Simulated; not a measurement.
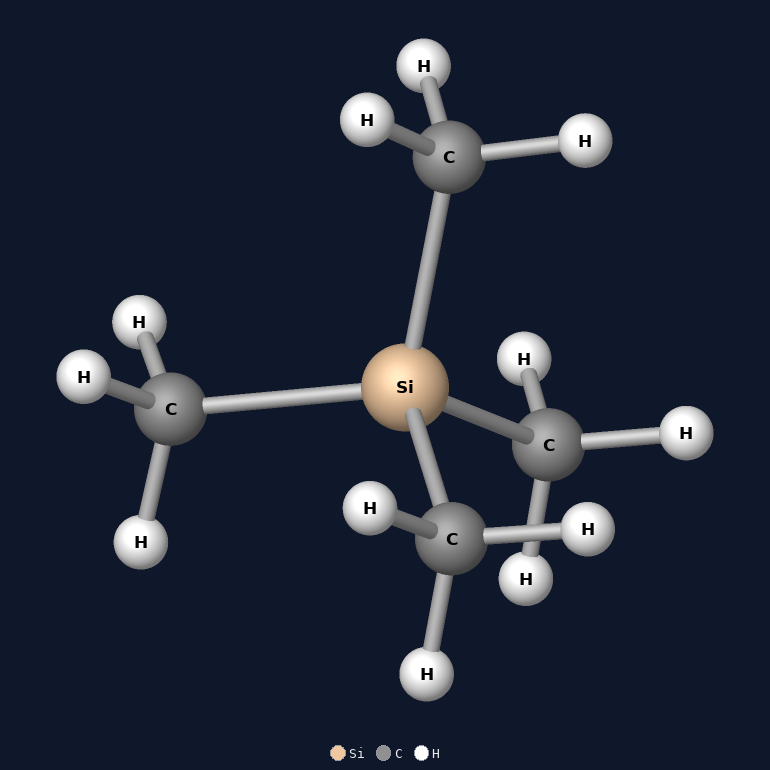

Sticks follow a distance rule. Harmonic vibrations computed with RKS PBE0-D4/def2-TZVP at a stationary point of the same level.

Question: How many imaginary frequencies does it have?

Answer: A minimum: no imaginary frequency, and the lowest mode lies at 142 cm⁻¹.

Question: List the wavenumbers.

Answer: 45 modes: 142, 166, 166, 166, 183, 183, 230, 230, 230, 595, 672, 672, 672, 703, 703, 703, 821, 821, 879, 879, 879, 1272, 1272, 1272, 1284, 1443, 1443, 1443, 1447, 1447, 1463, 1463, 1463, 3043, 3043, 3043, 3044, 3124, 3124, 3125, 3125, 3125, 3127, 3127, 3127 cm⁻¹.

Cost: the PBE0-D4/def2-TZVP vibrational analysis behind this (17 atoms in its input) took 92 s (wall time) on 8 threads of Intel Xeon 6975P-C. The host was shared, and the program was a development build.
